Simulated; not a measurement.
**C5H11Cl (1-chloro-3-methylbutane): HF/3-21G**

Aim: the vertical singlet–triplet gap of C5H11Cl (1-chloro-3-methylbutane) at HF/3-21G, from 2 runs. 

The calculation is run with an electronic-structure code.

32 further runs of the same task are left out: 32 set aside as unsound or not needed. Runs told in other sessions of the task aren't counted.

## Step 1: The structure to begin with

C5H11Cl: 17 atoms, total charge 0, spin state singlet. SMILES: `CC(C)CCCl`. The shape is that of a PBE0-D4/def2-TZVP optimisation. This is one conformer, not always the lowest.

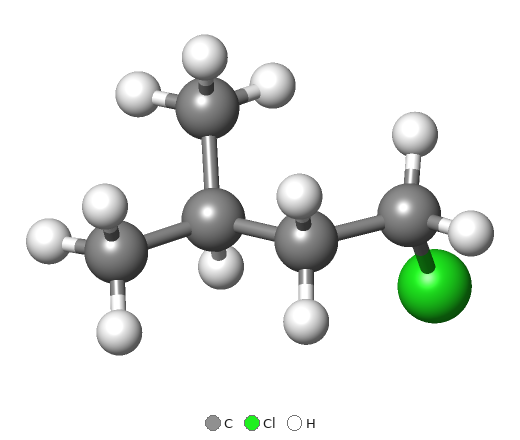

Viewed from a chosen angle; carbon grey, chlorine green, hydrogen white.

## Step 2: A single-point energy at HF/3-21G

Input file job.yaml:

```yaml
basis:
  gaussian:
    orbitals: 3-21G.json
crystal:
  periodic: [false, false, false]
  atoms:
    - {symbol: C, position_ang: [-0.896880, -1.705110, -0.179170]}
    - {symbol: C, position_ang: [-0.307580, -0.397520, 0.328420]}
    - {symbol: C, position_ang: [1.055590, -0.627420, 0.963920]}
    - {symbol: C, position_ang: [-0.252460, 0.619050, -0.807720]}
    - {symbol: C, position_ang: [0.283370, 1.984940, -0.448640]}
    - {symbol: Cl, position_ang: [-0.706660, 2.796130, 0.802670]}
    - {symbol: H, position_ang: [-1.886120, -1.552830, -0.618660]}
    - {symbol: H, position_ang: [-0.255810, -2.150630, -0.947000]}
    - {symbol: H, position_ang: [-0.997900, -2.432310, 0.630000]}
    - {symbol: H, position_ang: [-0.977790, 0.003770, 1.096990]}
    - {symbol: H, position_ang: [1.782580, -0.968650, 0.219060]}
    - {symbol: H, position_ang: [0.995070, -1.393480, 1.740590]}
    - {symbol: H, position_ang: [1.449030, 0.277500, 1.432190]}
    - {symbol: H, position_ang: [0.391220, 0.226790, -1.607510]}
    - {symbol: H, position_ang: [-1.251510, 0.733600, -1.240160]}
    - {symbol: H, position_ang: [0.279160, 2.647430, -1.313130]}
    - {symbol: H, position_ang: [1.296680, 1.938760, -0.051870]}
hamiltonian:
  xc: hf
accuracy: high
output: {orbitals: {seedname: orbitals}}
```

The basis set 3-21G is read from a file made from the Basis Set Exchange's data (not shown).

The run is started by

```bash
dft run job.yaml --threads 1 --pin off --max-ram 3480MiB --events-out events.jsonl --progress --plain --runs-dir runs
```

The log of the run:

```text
Warning: RAYON_NUM_THREADS=1 ignored (pool sized by the plan → 1); use --threads N
Functional definition: HF
  name "HF"
  exchange = exact_x
  correlation = 0
2022 factors; integrals over basis functions are off by at most 1.6e-8 eV
mean field evaluation 1: about -17738.2639 eV, gradient 2.7e1 eV
mean field evaluation 2: about -17738.9000 eV, gradient 2.7e1 eV
mean field evaluation 4: about -17740.9066 eV, gradient 2.6e0 eV
mean field evaluation 8: about -17740.9238 eV, gradient 2.3e-4 eV
mean field -17740.92375723 eV, -651.9669228480 hartree, gradient 1.7e-8 eV, S^2 0.000000; 0 other end points of the search recorded, 0 dependent functions left out
reference -17740.92375723 eV, -651.9669228480 hartree; 29, 29 occupied and 51, 51 virtual orbitals, 2022 factors
Total energy: -17740.92375723 eV, -651.9669228480 hartree
```

It took 2.8 s on 1 thread of Intel Xeon Platinum 8259CL at 2.50GHz (Skylake/Cascade Lake), shared host; peak memory 0.26 GiB.

## Step 3: The triplet at the same level

Changes to job.yaml since step 2:

```diff
@@ -1,4 +1 @@
-basis:
-  gaussian:
-    orbitals: 3-21G.json
 crystal:
@@ -23,4 +20,6 @@
     - {symbol: H, position_ang: [1.296680, 1.938760, -0.051870]}
-hamiltonian:
-  xc: hf
+basis:
+  gaussian: {orbitals: 3-21G.json}
+magnetization: {spin_polarized: true, initial_magnetization: 2}
+hamiltonian: {xc: hf}
 accuracy: high
```

The basis set 3-21G is read from a file made from the Basis Set Exchange's data (not shown).

The run is started by

```bash
dft run job.yaml --threads 1 --pin off --max-ram 3480MiB --events-out events.jsonl --progress --plain --runs-dir runs
```

The log of the run:

```text
Warning: RAYON_NUM_THREADS=1 ignored (pool sized by the plan → 1); use --threads N
[... 4 set-up lines as earlier in the session ...]
2024 factors; integrals over basis functions are off by at most 1.6e-8 eV
mean field evaluation 1: about -17729.0225 eV, gradient 1.9e1 eV
mean field evaluation 2: about -17729.8536 eV, gradient 1.9e1 eV
mean field evaluation 4: about -17733.2621 eV, gradient 3.3e0 eV
mean field evaluation 8: about -17733.7045 eV, gradient 3.7e-1 eV
mean field evaluation 16: about -17733.7100 eV, gradient 1.8e-6 eV
mean field evaluation 32: about -17733.6858 eV, gradient 5.4e-2 eV
mean field evaluation 64: about -17733.6586 eV, gradient 4.5e-2 eV
mean field evaluation 96: about -17733.6401 eV, gradient 7.6e-1 eV
mean field evaluation 128: about -17733.7084 eV, gradient 4.4e-2 eV
mean field -17733.71001687 eV, -651.7018227798 hartree, gradient 3.9e-8 eV, S^2 2.008725; 3 other end points of the search recorded, 0 dependent functions left out
reference -17733.71001687 eV, -651.7018227798 hartree; 30, 28 occupied and 50, 52 virtual orbitals, 2024 factors
Total energy: -17733.71001687 eV, -651.7018227798 hartree
```

It took 11 s on 1 thread of Intel Xeon Platinum 8259CL at 2.50GHz (Skylake/Cascade Lake), shared host; peak memory 0.38 GiB.

## Step 4: Results

Level: HF/3-21G.

```
                                        quantity          value
                           singlet: total energy  -651.96692 Eh
                            singlet: HOMO energy      -11.54 eV
                            singlet: LUMO energy        5.80 eV
                          singlet: HOMO–LUMO gap       17.34 eV
                           triplet: total energy  -651.70182 Eh
     triplet: HOMO energy (highest over α and β)       -4.43 eV
      triplet: LUMO energy (lowest over α and β)       -1.35 eV
                                   triplet: ⟨S²⟩          2.009
vertical energy of the triplet above the singlet       7.214 eV
```

What this shows: At this shape the triplet lies 7.21 eV (166 kcal/mol) above the singlet.
